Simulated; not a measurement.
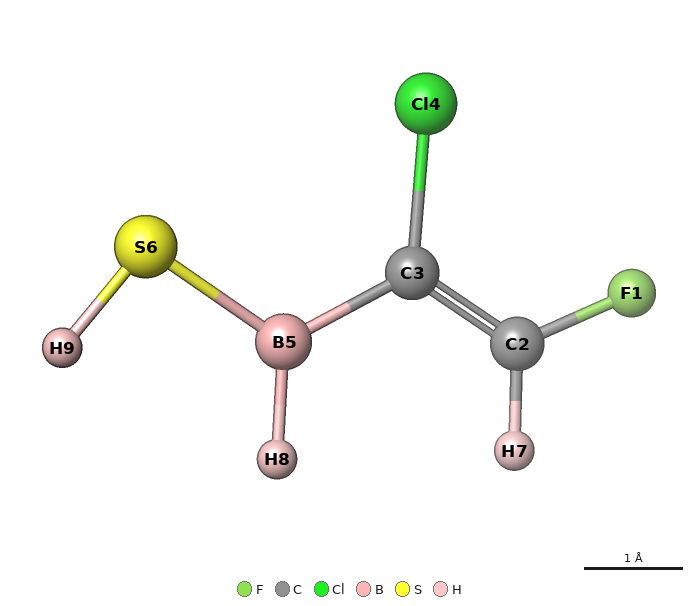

Orthographic view. Distant atoms are faded towards the background colour. The geometry was computed by an optimisation with PBE-D4/def2-SVP. No frequency run is at hand to confirm it as a minimum.

Write a MOL file (V2000) with the atoms in numerical order, bonds sorted by atom number with the orders drawn, and coordinates in the frame of the picture: x right, y up, z towards the viewer, origin at the mean position.

```
C2H3BClFS
                    3D

  9  8  0  0  0  0  0  0  0  0999 V2000
    2.7700    0.2500   -0.7900 F   0  0  0  0  0  0  0  0  0  0  0  0
    1.5900   -0.2700   -0.4800 C   0  0  0  0  0  0  0  0  0  0  0  0
    0.5000    0.4600   -0.1100 C   0  0  0  0  0  0  0  0  0  0  0  0
    0.6500    2.2000   -0.0200 Cl  0  0  0  0  0  0  0  0  0  0  0  0
   -0.8200   -0.2500    0.2300 B   0  0  0  0  0  0  0  0  0  0  0  0
   -2.2400    0.7300    0.7000 S   0  0  0  0  0  0  0  0  0  0  0  0
    1.5600   -1.3700   -0.5500 H   0  0  0  0  0  0  0  0  0  0  0  0
   -0.8900   -1.4600    0.1600 H   0  0  0  0  0  0  0  0  0  0  0  0
   -3.1000   -0.3100    0.8700 H   0  0  0  0  0  0  0  0  0  0  0  0
  1  2  1  0
  2  3  2  0
  2  7  1  0
  3  4  1  0
  3  5  1  0
  5  6  1  0
  5  8  1  0
  6  9  1  0
M  END
```

Run time: the run behind this (9 atoms in its input) took 18 s on 4 threads of Arm Neoverse V1. Launch command: `dft run in.yaml --threads 4 --pin off --events-out ev --progress --plain --max-ram 10444MiB`. The host was shared, and the program was a development build.
